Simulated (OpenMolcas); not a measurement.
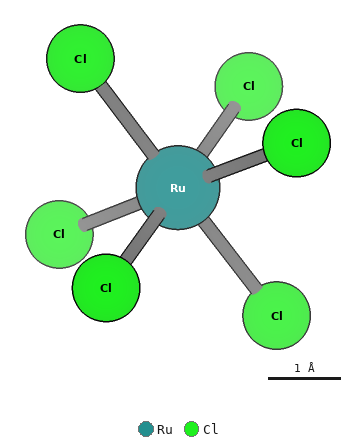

Figure 1. The structure as given in the input (ball-and-stick view, seen on its broad side). Sticks mark near contacts. Bond lengths as drawn: Cl–Ru 2.39 Å.

## Single-point calculation, with input and output: RuCl6 (charge −3) (part 1 of 2)

System: RuCl6, charge −3, multiplicity 4.
Method: NEVPT2/ANO-RCC-VDZ, DKH2 (OpenMolcas 26.06).

The geometry is that of the parent species in another charge or spin state. The geometry comes from this level: GFN2-xTB.

Input file:
```
* Cl6Ru NEVPT2
>>> EXPORT MOLCAS_PRINT=2

&GATEWAY
  Coord
  7
  angstrom
  Ru       0.000100      -0.000320      -0.000390
  Cl      -0.005730      -0.001720       2.386280
  Cl       0.030950       0.021910      -2.386950
  Cl       2.386110       0.004330       0.013820
  Cl      -2.386550      -0.023640      -0.019580
  Cl      -0.026950       2.386600       0.016650
  Cl       0.002070      -2.387160      -0.009820
  Basis = ANO-RCC-VDZ
  Group = NoSym
  RICD

&SEWARD

&RASSCF
  FileOrb = $CurrDir/step2.RasOrb
  Spin = 4
  Nactel = 5 0 0
  Inactive = 72
  Ras2 = 5
  OrbListing = Nothing
  OrbAppear = Compact

&CASPT2
  SC-NEVPT2
```

Launched with:
```bash
export MOLCAS_MEM=1860
pymolcas step8.input > step8.log
```

The program's output:
```
--- Start Module: gateway ---

                                              &GATEWAY

                       available to each process: 1.9 GB of memory, 1 thread

++    Symmetry information:
      ---------------------

                    Character Table for C1

                             E
                    a        1  x, y, xy, Rz, z, xz, Ry, yz, Rx, I
--

++    Basis set information:
      ----------------------

      Basis set label: RU.ANO-RCC...6S5P3D.

      Electronic valence basis set:
      ------------------
      Associated Effective Charge  44.000000 au
      Associated Actual Charge     44.000000 au
      Nuclear Model: Point charge

      Shell  nPrim  nBasis  Cartesian Spherical Contaminant
         s      21       6        X
         p      18       5        X
         d      13       3                 X

      Basis set label: CL.ANO-RCC...4S3P.

      Electronic valence basis set:
      ------------------
      Associated Effective Charge  17.000000 au
      Associated Actual Charge     17.000000 au
      Nuclear Model: Point charge

      Shell  nPrim  nBasis  Cartesian Spherical Contaminant
         s      17       4        X
         p      12       3        X
--

++    Molecular structure info:
      -------------------------

                    ************************************************
                    **** Cartesian Coordinates / bohr, angstrom ****
                    ************************************************

     Center  Label                x              y              z                     x              y              z
        1      RU1              0.000189      -0.000605      -0.000737              0.000100      -0.000320      -0.000390
        2      CL2             -0.010828      -0.003250       4.509416             -0.005730      -0.001720       2.386280
        3      CL3              0.058487       0.041404      -4.510682              0.030950       0.021910      -2.386950
        4      CL4              4.509094       0.008183       0.026116              2.386110       0.004330       0.013820
        5      CL5             -4.509926      -0.044673      -0.037001             -2.386550      -0.023640      -0.019580
        6      CL6             -0.050928       4.510020       0.031464             -0.026950       2.386600       0.016650
        7      CL7              0.003912      -4.511079      -0.018557              0.002070      -2.387160      -0.009820

                    ***************************************
                    *    InterNuclear Distances / bohr    *
                    ***************************************

               1 RU1           2 CL2           3 CL3           4 CL4           5 CL5           6 CL6
    1 RU1      0.000000
    2 CL2      4.510167        0.000000
    3 CL3      4.510517        9.020474        0.000000
    4 CL4      4.508994        6.366302        6.355434        0.000000
    5 CL5      4.510476        6.396366        6.394656        9.019396        0.000000
    6 CL6      4.511030        6.357930        6.372723        6.407837        6.374369        0.000000
    7 CL7      4.510511        6.389309        6.395878        6.381410        6.350106        9.021404

               7 CL7
    7 CL7      0.000000

                    *******************************************
                    *    InterNuclear Distances / angstrom    *
                    *******************************************

               1 RU1           2 CL2           3 CL3           4 CL4           5 CL5           6 CL6
    1 RU1      0.000000
    2 CL2      2.386678        0.000000
    3 CL3      2.386863        4.773429        0.000000
    4 CL4      2.386057        3.368902        3.363151        0.000000
    5 CL5      2.386841        3.384811        3.383906        4.772859        0.000000
    6 CL6      2.387134        3.364472        3.372300        3.390881        3.373171        0.000000
    7 CL7      2.386859        3.381077        3.384553        3.376897        3.360331        4.773922

               7 CL7
    7 CL7      0.000000
--

            Nuclear Potential Energy           1634.87835993 au

--- Stop Module: gateway /rc=_RC_ALL_IS_WELL_ ---
--- Module gateway spent 3 seconds ---

--- Start Module: seward ---

                                              &SEWARD

                       available to each process: 1.9 GB of memory, 1 thread

               SEWARD will generate:
                  Multipole Moment integrals up to order  2
                  Kinetic Energy integrals
                  Nuclear Attraction integrals (point charge)
                  One-Electron Hamiltonian integrals
                  Velocity integrals
                  Relativistic Douglas-Kroll-Hess integrals:
                    - Parametrization         : EXP
                    - DKH order of Hamiltonian: 2
                    - DKH order of Properties : 0
                         - multipole moment operators
                         - electric potential operators
                         - contact operators
                  Orbital angular momentum around (  0.0000  -0.0001  -0.0002 )
                  Velocity quadrupole around (  0.0000  -0.0001  -0.0002 )
                  Atomic mean-field integrals
                  RI decomposed two-electron repulsion integrals stored Cholesky style
                   - acCD auxiliary basis
                   - CD Threshold:   1.00E-04

                   Integrals are discarded if absolute value <: 1.00E-14
                   Integral cutoff threshold is set to       <: 1.00E-16

            Nuclear Potential Energy           1634.87835993 au

      Basis set specifications :
      Symmetry species         a
      Basis functions          114

--- Stop Module: seward /rc=_RC_ALL_IS_WELL_ ---
--- Module seward spent 3 seconds ---

--- Start Module: rasscf ---

                                              &RASSCF

                       available to each process: 1.9 GB of memory, 1 thread

      Header of the ONEINT file:
      --------------------------

      OrdInt status: non-squared

      Cartesian coordinates in angstrom:
      -----------------------------------------------------
      No.  Label        X            Y            Z
      -----------------------------------------------------
       1   RU1        0.00010000  -0.00032000  -0.00039000
       2   CL2       -0.00573000  -0.00172000   2.38628000
       3   CL3        0.03095000   0.02191000  -2.38695000
       4   CL4        2.38611000   0.00433000   0.01382000
       5   CL5       -2.38655000  -0.02364000  -0.01958000
       6   CL6       -0.02695000   2.38660000   0.01665000
       7   CL7        0.00207000  -2.38716000  -0.00982000
      -----------------------------------------------------
      Nuclear repulsion energy = 1634.87835993

++    Wave function specifications:
      -----------------------------

      Number of closed shell electrons         144
      Number of electrons in active shells       5
      Max number of holes in RAS1 space          0
      Max nr of electrons in RAS3 space          0
      Number of inactive orbitals               72
      Number of active orbitals                  5
      Number of secondary orbitals              37
      Spin quantum number                      1.5
      State symmetry                             1
--

++    Orbital specifications:
      -----------------------

      Symmetry species                           1
                                                 a
      Frozen orbitals                            0
      Inactive orbitals                         72
      Active orbitals                            5
      RAS1 orbitals                              0
      RAS2 orbitals                              5
      RAS3 orbitals                              0
      Secondary orbitals                        37
      Deleted orbitals                           0
      Number of basis functions                114
--

++    CI expansion specifications:
      ----------------------------

      Number of CSFs                            24
      Number of determinants                    25
      Number of root(s) required                 1
      Root chosen for geometry opt.              1
      CI root used                               1

      highest root included in the CI            1
      max. size of the explicit Hamiltonian     24
--

++    Optimization specifications:
      ----------------------------

      RASSCF algorithm: LK RI/DF
      Maximum number of macro iterations       200
      Maximum number of SX iterations          100
      Threshold for RASSCF energy            1.000E-08
      Threshold for max MO rotation          1.000E-01
      Threshold for max BLB element          1.000E-04
      Level shift parameter                  5.000E-01
      Make Quasi-Newton update
--

      The MO-coefficients are taken from the file:
      step2.RasOrb
      Title: RASSCF average (pseudo-natural) orbitals

      Total molecular charge   -3.00

      ************************************************************************************************************************
      *                                            Wave function control section                                             *
      ************************************************************************************************************************

                                         RASSCF iterations: Energy and convergence statistics
                                         ----------------------------------------------------

          iter iter root      energy       change     param      element    value   shift minimum  type update hh:mm:ss
 Nr of preliminary CI iterations:   1
      Total energies have been shifted. Add                -7000.00 au
        1   1   27    1  -292.90372037    0.00E+00   1.23E-02   45  77 1 -2.35E-02*  0.35   0.00    SX    NO    0:00:00
        2   1   19    1  -292.90575834   -2.04E-03*  9.91E-03   56  77 1  8.20E-03*  0.34   0.00    SX    NO    0:00:00
        3   1   18    1  -292.90615770   -3.99E-04*  3.53E-03   56  76 1 -4.75E-03*  0.35   0.00    SX    NO    0:00:00
        4   1   17    1  -292.90628468   -1.27E-04*  4.08E-03   56  77 1  3.22E-03*  0.34   0.00    SX    NO    0:00:00
        5   1   17    1  -292.90633530   -5.06E-05*  3.01E-03   56  76 1 -2.37E-03*  0.34   1.09    QN   YES    0:00:00
        6   1   16    1  -292.90636744   -3.21E-05*  2.44E-03   56  76 1 -1.21E-03*  0.34   1.82    LS   YES    0:00:00
        7   1   16    1  -292.90637584   -8.40E-06*  1.11E-03   75 104 1  4.59E-04*  0.34   1.02    QN   YES    0:00:00
        8   1   16    1  -292.90637867   -2.83E-06*  1.65E-03   73 103 1 -2.17E-04*  0.34   2.50    LS   YES    0:00:00
        9   1   16    1  -292.90638049   -1.82E-06*  1.64E-03   73 104 1 -4.30E-04*  0.34   1.14    QN   YES    0:00:00
       10   1   13    1  -292.90638235   -1.86E-06*  2.44E-03   56  76 1  2.84E-04*  0.34   2.50    LS   YES    0:00:00
       11   1   15    1  -292.90638381   -1.47E-06*  2.43E-03   74 105 1 -3.48E-04*  0.34   1.43    QN   YES    0:00:00
       12   1   15    1  -292.90638554   -1.73E-06*  2.68E-03   74 105 1 -2.49E-04*  0.34   2.11    LS   YES    0:00:00
       13   1   16    1  -292.90638625   -7.04E-07* -5.66E-04   73 104 1  2.78E-04*  0.34   1.06    QN   YES    0:00:00
       14   1   15    1  -292.90638684   -5.95E-07* -6.68E-04   77 111 1  1.13E-04*  0.34   2.18    LS   YES    0:00:00
       15   1   12    1  -292.90638709   -2.46E-07* -7.83E-04   74 105 1  1.89E-04*  0.34   0.99    QN   YES    0:00:00
       16   1   13    1  -292.90638744   -3.55E-07* -4.07E-03   75 103 1  1.20E-04*  0.34   2.50    QN   YES    0:00:00
       17   1   15    1  -292.90638838   -9.36E-07* -1.38E-03   56  76 1 -1.36E-04*  0.34   1.19    QN   YES    0:00:00
       18   1   15    1  -292.90638859   -2.09E-07* -2.05E-03   56  76 1 -1.17E-04*  0.34   2.50    LS   YES    0:00:00
       19   1   15    1  -292.90638869   -1.00E-07* -5.26E-04   56  77 1 -1.22E-04*  0.34   0.90    QN   YES    0:00:00
       20   1   10    1  -292.90638882   -1.31E-07* -7.05E-04   56  77 1 -5.31E-05   0.34   2.34    LS   YES    0:00:00
       21   1   13    1  -292.90638888   -5.77E-08* -4.99E-04   74 105 1  6.48E-05   0.34   0.93    QN   YES    0:00:00
       22   1   13    1  -292.90638894   -5.95E-08* -1.68E-03   56  82 1 -4.72E-05   0.34   2.50    QN   YES    0:00:00
       23   1   10    1  -292.90638907   -1.33E-07* -3.00E-04   56  76 1  4.17E-05   0.34   1.13    QN   YES    0:00:00
       24   1    9    1  -292.90638909   -1.85E-08* -3.12E-04   56  76 1  2.93E-05   0.34   2.13    QN   YES    0:00:00
       25   1    8    1  -292.90638910   -1.27E-08*  5.48E-05   57  76 1 -1.49E-05   0.34   1.22    QN   YES    0:00:00
       26   1    8    1  -292.90638910   -3.33E-09   1.21E-04   57  76 1 -7.10E-06   0.34   1.73    QN   YES    0:00:00
      Convergence after 26 iterations
       27   1    8    1  -292.90638911   -4.95E-09   1.21E-04   56  76 1 -1.09E-05   0.34   1.73    QN   YES    0:00:00
```

The OpenMolcas run behind this (7 atoms in its input) took 25 s (wall time) on one thread of Arm Neoverse V2. The host was shared with other jobs, which can slow a run.
